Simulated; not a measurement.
# Mg2Zr3: one candidate of a structure search

Where does this trial cell of Mg2Zr3 go when cell and atoms are let free?

Computed with an electronic-structure code (DFT PBE, scalar-relativistic, plane waves, PAW, unless a step's input says otherwise).

1 further run of the same task is left out (it didn't finish).

### Step 1. Starting point

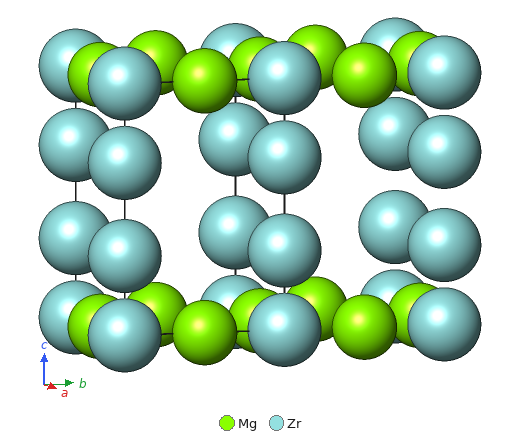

The starting structure, seen slightly off an axis (magnesium green, zirconium light teal). 1×2×1 cells are drawn. Atoms on the faces are drawn again on the opposite ones.

Coordinates:

```
CELL_PARAMETERS angstrom
3.95130 0.00000 0.00000
0.00000 3.95130 0.00000
0.00000 0.00000 5.99051
ATOMIC_POSITIONS crystal
Mg 0.00000 0.50000 0.00000
Mg 0.50000 0.00000 0.00000
Zr 0.00000 0.00000 0.00000
Zr 0.00000 0.00000 0.31504
Zr 0.00000 0.00000 0.68496
```

The cell is invented: random cell by space group and Wyckoff sites (P4/mmm, No. 123). Its size is a rough estimate.

### Step 2. A first look at the guess

Input file input.yaml:

```yaml
crystal:
  lattice:
    - [3.95129573, 0.0, 0.0]
    - [0.0, 3.95129573, 0.0]
    - [0.0, 0.0, 5.99050949]
  atoms:
    - { symbol: Mg, position: [0.0, 0.5, 0.0] }
    - { symbol: Mg, position: [0.5, 0.0, 0.0] }
    - { symbol: Zr, position: [0.0, 0.0, 0.0] }
    - { symbol: Zr, position: [0.0, 0.0, 0.31503986] }
    - { symbol: Zr, position: [0.0, 0.0, 0.68496014] }
basis:
  ecutwfc: 420
kpoints:
  mp_grid: { grid: [4, 4, 4] }
hamiltonian:
  xc: pbe
scf:
  occupations: { method: gaussian, width: 0.1 }
  lower_state_search: "off"
output:
  forces: true
  stress: true
  eigenvalues: true
```

Command:

```sh
> dft run input.yaml --threads 1 --pin off --max-ram 2560MiB --backend cpu --events-out ev --progress --plain --runs-dir out
```

Output, shortened:

```text
Warning: RAYON_NUM_THREADS=1 ignored (pool sized by the plan → 1); use --threads N
[...]
Pseudopotentials: kind: paw
Pseudopotential: Mg, paw, valence charge 10, recommended cutoff 420 eV (normal), Mg.paw
Pseudopotential: Zr, paw, valence charge 12, recommended cutoff 420 eV (normal), Zr.paw
Functional definition: PBE
[...]
Crystal: 5 atoms, lattice volume = 93.528 Å³
Basis set: ecut = 420 eV, 1813 PW (Γ), exchange–correlation on 54×54×90 points (8 copies of the dense FFT grid, shifted against one another)
Bands: 34, of which v1, the nominal top of the filled ones, is band 28 counted from 1 (27 counted from 0)
Symmetry: 16 space group operations
Space group: P4/mmm (ITA 123), of the structure as read, at distance tolerance 4.5e-5 Å
[...]
SCF converged after 8 iterations
Free energy (F): -16370.110352 eV
[...]
E sigma→0 (E₀):  -16370.106530 eV
Entropy (-TS):   -0.007643 eV (-1.529 meV/atom)
Fermi energy:    12.802764 eV
[...]
--- Forces (eV/Å), atoms counted from 1 ---
  atom   1  Mg    -0.00000000    -0.00000000     0.00000000
  atom   2  Mg     0.00000000    -0.00000000    -0.00000000
  atom   3  Zr     0.00000000     0.00000000     0.00000000
  atom   4  Zr     0.00000000     0.00000000    14.24904667
  atom   5  Zr    -0.00000000     0.00000000   -14.24904667
[...]
--- Stress (GPa, compression-positive) ---
       73.404229       0.000000       0.000000
        0.000000      73.404229      -0.000000
        0.000000      -0.000000     165.954121
  P = ⅓ Tr σ = 104.2542 GPa (1042.542 kbar)
--- Band table (eV; the first three rows and the last of 18) ---
[...]
```

Wall time 4.2 s (1 thread of Arm Neoverse V1, shared host); peak memory 0.35 GiB.

The probe gives pressure 104.3 GPa, largest force 14.25 eV/Å, gap on this mesh none (metal). A guess like this is first relaxed loosely on the coarse mesh.

(Part 1 of 3 ends here.)
